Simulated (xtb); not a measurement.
# doublet CH6OSSi+: levels of theory compared

Aim: a comparison of 3 runs (GFN2-xTB, GFN0-xTB, GFN1-xTB) of doublet CH6OSSi+. 

The results are computed with xtb 6.7.1.

17 further runs of the same task are left out: 17 set aside as unsound or not needed.

## 1. Starting point

The species is CH6OSSi+ (10 atoms), meant as a doublet with charge +1. As SMILES of the parent species, `OC[SiH2]S`. The coordinates come from a PBE0-D4/def2-TZVP relaxation. This is one conformer, not always the lowest. That shape belongs to the parent species and isn't relaxed for this state.

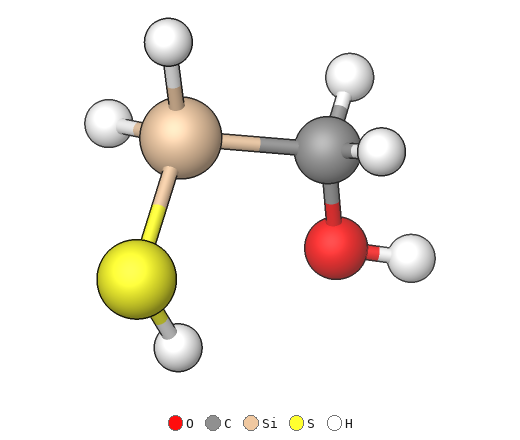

The structure, seen from a chosen angle (oxygen red, carbon grey, silicon light orange, sulfur yellow, hydrogen white).

## 2. Energy and forces at GFN2-xTB (run 1)

Input file in.coord:

```
$coord angs
    -0.7458000     0.7875000    -1.1722000  O
    -0.5811000     0.7216000     0.2363000  C
     0.2948000    -0.9034000     0.6216000  Si
     2.1637000    -0.9723000    -0.4056000  S
    -1.1476000     1.6286000    -1.4016000  H
     0.0257000     1.5540000     0.6171000  H
    -1.5472000     0.7461000     0.7615000  H
    -0.5866000    -2.0371000     0.2410000  H
     0.6084000    -0.9821000     2.0715000  H
     1.5987000    -0.5942000    -1.5668000  H
$end
```

Started as:

```bash
xtb in.coord -c 1 -u 1 --grad | tee run.log
```

The log of the run:

```text
* xtb version 6.7.1
[...]
          :  # basis functions                  34          :
[...]
          :  # electrons                        25          :
[...]
          :  Hamiltonian                  GFN2-xTB          :
[...]
          :  net charge                          1          :
          :  unpaired electrons                  1          :
[...]
   *** convergence criteria satisfied after 18 iterations ***
[...]
         ::                     SUMMARY                     ::
         :::::::::::::::::::::::::::::::::::::::::::::::::::::
         :: total energy             -13.746667879320 Eh    ::
         :: gradient norm              0.058870989832 Eh/a0 ::
         :: HOMO-LUMO gap              5.424946355143 eV    ::
         ::.................................................::
         :: SCC energy               -13.847395652504 Eh    ::
         :: -> isotropic ES            0.129168075479 Eh    ::
         :: -> anisotropic ES         -0.002786693651 Eh    ::
         :: -> anisotropic XC          0.000648477269 Eh    ::
         :: -> dispersion             -0.004938647618 Eh    ::
         :: repulsion energy           0.100727773184 Eh    ::
         :: add. restraining           0.000000000000 Eh    ::
         :: total charge               1.000000000000 e     ::
         :::::::::::::::::::::::::::::::::::::::::::::::::::::
[...]
        13        1.0611           -0.6060385             -16.4911 (HOMO)
        14                         -0.4066754             -11.0662 (LUMO)
[...]
          | TOTAL ENERGY              -13.746667879320 Eh   |
          | GRADIENT NORM               0.058870989832 Eh/α |
          | HOMO-LUMO GAP               5.424946355143 eV   |
           -------------------------------------------------
[...]
```

Standard error:

```text
normal termination of xtb
```

Run time: 0.051 s. Hardware: 1 thread of Intel Xeon Platinum 8259CL at 2.50GHz (Skylake/Cascade Lake), shared host.

## 3. Energy and gradient at GFN0-xTB (run 2)

Input file struc.xyz:

```xyz
10
start
O     -0.745800     0.787500    -1.172200
C     -0.581100     0.721600     0.236300
Si     0.294800    -0.903400     0.621600
S      2.163700    -0.972300    -0.405600
H     -1.147600     1.628600    -1.401600
H      0.025700     1.554000     0.617100
H     -1.547200     0.746100     0.761500
H     -0.586600    -2.037100     0.241000
H      0.608400    -0.982100     2.071500
H      1.598700    -0.594200    -1.566800
```

Started as:

```bash
xtb struc.xyz --grad --chrg 1 -u 1 --gfn 0 | tee struc.out
```

The log of the run:

```text
* xtb version 6.7.1
[...]
          :  # basis functions                  40          :
[...]
          :  # electrons                        25          :
[...]
 Zeroth order Hamiltonian       ...        0 min,  0.001 sec ( 10.195%)
[...]
         ::                     SUMMARY                     ::
         :::::::::::::::::::::::::::::::::::::::::::::::::::::
         :: total energy             -12.037431077499 Eh    ::
         :: gradient norm              0.044513699517 Eh/a0 ::
         :: HOMO-LUMO gap              4.836717971998 eV    ::
         ::.................................................::
         :: H0 energy                -13.435675374523 Eh    ::
         :: repulsion energy           0.111598994005 Eh    ::
         :: electrostat energy         1.301469074910 Eh    ::
         :: -> Gsolv                   0.000000000000 Eh    ::
         ::    -> Gsasa                0.000000000000 Eh    ::
         ::    -> Gshift               0.000000000000 Eh    ::
         :: dispersion energy         -0.002094294135 Eh    ::
         :: short-range corr.         -0.012729477756 Eh    ::
         :: add. restraining           0.000000000000 Eh    ::
         :: total charge               1.000000000000 e     ::
         :::::::::::::::::::::::::::::::::::::::::::::::::::::
[...]
        13        1.1045           -0.4156099             -11.3093 (HOMO)
        14                         -0.2378638              -6.4726 (LUMO)
[...]
          | TOTAL ENERGY              -12.037431077499 Eh   |
          | GRADIENT NORM               0.044513699517 Eh/α |
          | HOMO-LUMO GAP               4.836717971998 eV   |
           -------------------------------------------------
[...]
```

Standard error:

```text
normal termination of xtb
```

It took 0.097 s on 1 thread of Intel Xeon Platinum 8259CL at 2.50GHz (Skylake/Cascade Lake), shared host.

## 4. Energy and gradient at GFN1-xTB (run 3)

Input file .CHRG:

```
1
```

Input file .UHF:

```
1
```

Input file coord:

```
$coord angs
    -0.7458000     0.7875000    -1.1722000  O
    -0.5811000     0.7216000     0.2363000  C
     0.2948000    -0.9034000     0.6216000  Si
     2.1637000    -0.9723000    -0.4056000  S
    -1.1476000     1.6286000    -1.4016000  H
     0.0257000     1.5540000     0.6171000  H
    -1.5472000     0.7461000     0.7615000  H
    -0.5866000    -2.0371000     0.2410000  H
     0.6084000    -0.9821000     2.0715000  H
     1.5987000    -0.5942000    -1.5668000  H
$end
```

Started as:

```bash
xtb coord --gfn 1 --grad --json --parallel 1 | tee coord.out
```

The log of the run:

```text
* xtb version 6.7.1
[...]
          :  # basis functions                  40          :
[...]
          :  # electrons                        25          :
[...]
          :  Hamiltonian                  GFN1-xTB          :
[...]
          :  net charge                          1          :
          :  unpaired electrons                  1          :
[...]
   *** convergence criteria satisfied after 15 iterations ***
[...]
         ::                     SUMMARY                     ::
         :::::::::::::::::::::::::::::::::::::::::::::::::::::
         :: total energy             -15.108041919128 Eh    ::
         :: gradient norm              0.069841053530 Eh/a0 ::
         :: HOMO-LUMO gap              6.721961496995 eV    ::
         ::.................................................::
         :: SCC energy               -15.209221193581 Eh    ::
         :: -> electrostatic           0.134418009201 Eh    ::
         :: repulsion energy           0.104608876165 Eh    ::
         :: dispersion energy         -0.003429601713 Eh    ::
         :: halogen bond corr.         0.000000000000 Eh    ::
         :: add. restraining           0.000000000000 Eh    ::
         :: total charge               1.000000000000 e     ::
         :::::::::::::::::::::::::::::::::::::::::::::::::::::
[...]
        13        1.0021           -0.6388005             -17.3826 (HOMO)
        14                         -0.3917729             -10.6607 (LUMO)
[...]
          | TOTAL ENERGY              -15.108041919128 Eh   |
          | GRADIENT NORM               0.069841053530 Eh/α |
          | HOMO-LUMO GAP               6.721961496995 eV   |
           -------------------------------------------------
[...]
```

Standard error:

```text
normal termination of xtb
```

It took 0.14 s on 1 thread of Intel Xeon Platinum 8259CL at 2.50GHz (Skylake/Cascade Lake), shared host.

## 5. All runs side by side

```csv
run,level,energy (Eh),HOMO energy (eV),LUMO energy (eV),dispersion energy (kJ/mol),wall time
1,GFN2-xTB,-13.746668,-16.49,-11.07,-12.97,0.051 s
2,GFN0-xTB,-12.037431,-11.31,-6.47,-5.50,0.097 s
3,GFN1-xTB,-15.108042,-17.38,-10.66,-9.00,0.14 s
```

## 6. Outcome

| quantity | value |
| --- | --- |
| run 3: total energy | -15.10804 Eh |
| run 3: HOMO energy (partly filled) | -17.38 eV |
| run 3: LUMO energy | -10.66 eV |
| run 3: dispersion energy | -9.00 kJ/mol |
| run 3: largest force on an atom | 1.987 eV/Å |

In words: Force-field and semi-empirical energies have zeros of their own, so their totals don't compare. All runs together took 0.29 s, the longest 0.14 s.
